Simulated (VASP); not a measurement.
# H-terminated Si(111): electron bands, by element

H-terminated Si(111) as a slab 16 Å thick, a = 3.867 Å in the plane. A PBE calculation by VASP (a plane-wave cutoff of 320 eV and 9 × 9 × 1 k-points). The size of the dots shows how much of each state lies on each element, as shares of the weight projected on atoms.

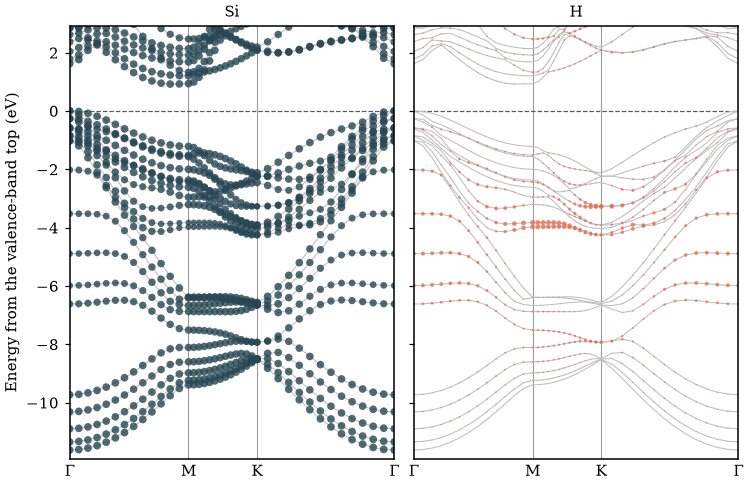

At the valence-band top, at Γ, nearly all of the weight lies on Si. At the conduction-band bottom, between M and Γ (about 15 % of the way from M), 98 % of the weight lies on Si and 2 % on H. Along this path the valence-band top lies at Γ and the conduction-band bottom between M and Γ (about 15 % of the way from M). That makes an indirect gap of 0.92 eV. Vertical transitions start at 1.62 eV, at Γ. A slab this thin needn't have the gap of the bulk.

Cost of the run (VASP, SCF and bands, PBE, Si5H, 12 atoms, k-mesh 9×9×1, cutoff 320 eV): 27 s of wall time on 4 MPI ranks of Intel Xeon 6975P-C (Granite Rapids), shared host.
